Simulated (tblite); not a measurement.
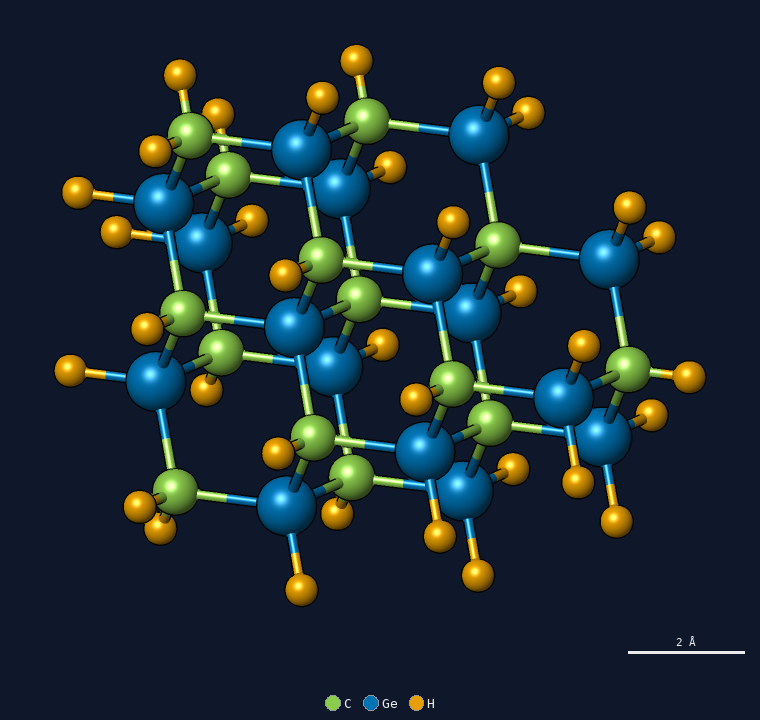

Fig. 1: The structure as given in the input (ball-and-stick view, seen at a tilt). Sticks mark near contacts.

## Geometry relaxation, with input and output: C14H34Ge16

- system: C14H34Ge16
- method: GFN2-xTB geometry optimisation, gas phase (tblite 0.8.0)

The input
```
{"job": {"kind": "relax", "xc": "GFN2-xTB", "basis": "xTB"}, "charge": 0, "multiplicity": 1}
C     -2.478300    -1.212300    -0.179800
C     -0.181400    -3.512900    -0.185100
C     -2.478000    -3.517800    -2.482200
C     -0.178900    -1.206100    -2.489400
Ge    -1.331700    -2.364200    -3.632300
Ge    -1.334000    -4.668500    -1.333300
Ge    -3.635600    -2.361300    -1.334000
C     -0.174800    -1.207800     2.128300
Ge    -1.328000    -2.365100     0.973900
C     -0.181000     1.093700    -0.176600
Ge    -1.332800    -0.059200    -1.332800
C     -0.180700     1.092500     4.431800
C     -2.486600     1.095200     2.131800
C     -0.176000     3.398900     2.124100
Ge    -1.332900     2.252100     0.974500
Ge    -1.332600    -0.057400     3.285600
Ge    -3.635300    -0.056100     0.975200
C      2.125700    -1.213900    -0.179200
Ge     0.973700    -2.361200    -1.328200
C      2.129600     3.400400    -0.175500
C      4.429500     1.098300    -0.176700
C      2.125900     1.096000    -2.483400
Ge     3.282700    -0.053400    -1.324100
Ge     0.970100    -0.062300    -3.637200
Ge     0.974800     2.249600    -1.329800
Ge     0.968200     4.551100     0.976800
C      2.127500     1.096800     2.126100
Ge     3.278700     2.247600     0.975500
Ge     0.974900    -0.057600     0.972300
Ge     0.975400     2.247400     3.282700
H      0.454700    -4.144200     0.450000
H     -3.114500    -4.143500    -3.112400
H     -2.215100    -1.479500    -4.521000
H     -0.445300    -3.247600    -4.515400
H     -2.212900    -5.549500    -0.450700
H     -0.446900    -5.549100    -2.217000
H     -4.519900    -3.246200    -0.451500
H     -4.518200    -1.477100    -2.216700
H      0.452200    -1.843700     2.756000
H     -2.218900    -3.242900     1.858800
H     -2.214200     0.823100    -2.210300
H     -0.801700     1.718200     5.064800
H      0.456000     0.466200     5.057500
H     -3.110000     1.723300     2.754300
H     -0.811300     4.030500     2.758500
H     -2.216000     3.132000     0.087500
H     -2.211700    -0.941200     4.162000
H     -4.519400    -0.938700     1.859900
H     -4.517500     0.825800     0.091100
H      2.758000    -1.839100     0.453100
H      1.856700    -3.253600    -2.211000
H      2.762700     4.030100    -0.807900
H      5.060700     1.723400    -0.807500
H      5.057700     0.463600     0.448100
H      2.756800     1.722900    -3.111100
H      4.162100    -0.938300    -2.213500
H      0.097500     0.819700    -4.521000
H      1.860300    -0.933700    -4.519800
H      0.091000     3.129700    -2.210100
H      0.090000     5.437400     0.089900
H      1.853800     5.436300     1.859100
H      2.760000     0.464900     2.754200
H      4.164300     3.131100     1.858400
H      1.857400     3.133900     4.163700
```

The first line tells a small driver script what to run in tblite; the rest is the geometry in Å.

Hardware: 4 CPU threads, shared host.

Launched with:
```bash
OMP_NUM_THREADS=4 python <driver script> task.json out
```

Log
```
step      E/eV     max force
  0   -2123.13033    0.672
  1   -2123.19098    0.328
  2   -2123.26372    0.415
  3   -2123.29170    0.355
  4   -2123.33546    0.248
  5   -2123.35170    0.173
  6   -2123.35981    0.094
  7   -2123.36425    0.091
  8   -2123.36879    0.083
  9   -2123.37187    0.075
 10   -2123.37441    0.061
 11   -2123.37720    0.072
 12   -2123.38090    0.092
 13   -2123.38461    0.097
 14   -2123.38713    0.069
 15   -2123.38840    0.042
 16   -2123.38923    0.040
 17   -2123.38999    0.039
 18   -2123.39062    0.037
 19   -2123.39106    0.032
 20   -2123.39139    0.027
 21   -2123.39175    0.030
 22   -2123.39214    0.031
 23   -2123.39246    0.025
 24   -2123.39264    0.020
 25   -2123.39276    0.020
```

Key numbers

```tsv
quantity	value
outcome	converged
total energy	−2123.3928 eV
HOMO	−10.56 eV
LUMO	−5.46 eV
point group	Cs
dipole moment	2.52 D
wall time	6.9 s (CPU time 10 s)
peak memory	0.13 GiB
```

Hardware used: 4 threads of Arm Neoverse N1. The machine was shared with other jobs.
